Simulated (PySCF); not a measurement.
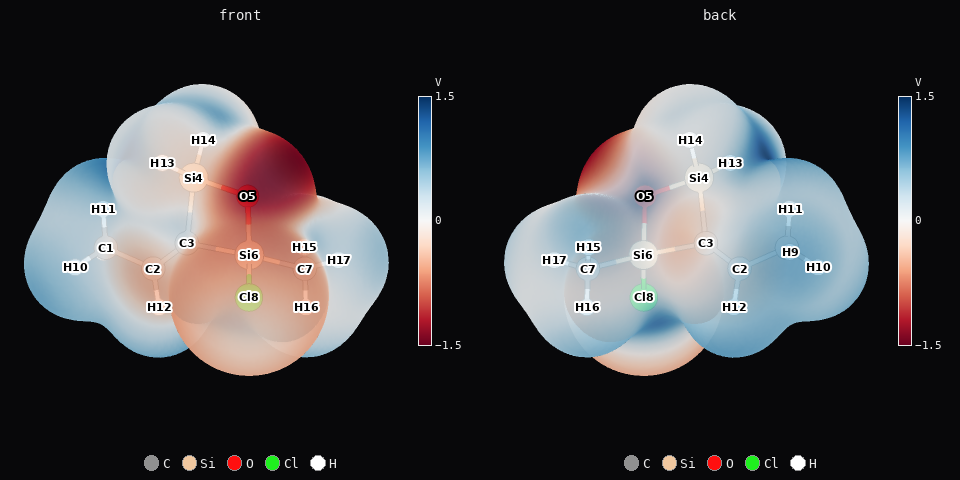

C4H9ClOSi2. The molecular electrostatic potential painted on the density surface at 0.001 e/bohr³, seen from the front and from behind; the colour scale runs from red (negative) to blue (positive).

Geometry: GFN2-xTB.

Method: PySCF 2.14.0, PBE0/pcSseg-1, SCF density, gas phase, non-relativistic.

| atom | x (Å) | y (Å) | z (Å) |
| --- | --- | --- | --- |
| C | 2.7298 | -0.5132 | -0.5736 |
| C | 1.2622 | -0.7466 | -0.7049 |
| C | 0.3331 | 0.0964 | -0.2796 |
| Si | 0.2997 | 1.7949 | 0.5733 |
| O | -1.3611 | 1.6696 | 0.4865 |
| Si | -1.5633 | 0.1960 | -0.2609 |
| C | -2.5805 | -0.9875 | 0.8031 |
| Cl | -2.4375 | 0.4854 | -2.0493 |
| H | 3.1900 | -1.3233 | -0.0081 |
| H | 3.1951 | -0.4947 | -1.5591 |
| H | 2.9218 | 0.4314 | -0.0703 |
| H | 0.9860 | -1.6789 | -1.1874 |
| H | 0.7194 | 2.9423 | -0.2153 |
| H | 0.6771 | 1.8233 | 1.9785 |
| H | -2.0909 | -1.1850 | 1.7504 |
| H | -2.7292 | -1.9337 | 0.2944 |
| H | -3.5587 | -0.5643 | 1.0124 |

**Which sites attract a positive test charge, and which a negative one?**

A positive charge is drawn to the negative regions and a negative charge to the positive ones. The most negative region (about −1.5 V) lies over O5, the most positive (about +1.3 V) over Si4. O5 is a likely acceptor of a hydrogen bond.

**What dipole moment does the calculation give?**

Its dipole moment is 3.27 D.

Timing: the PBE0/pcSseg-1 NMR shielding run behind this (17 atoms in its input) took 83 s on one thread of Arm Neoverse N1, with a peak memory of 0.92 GiB. The host was shared with other jobs.
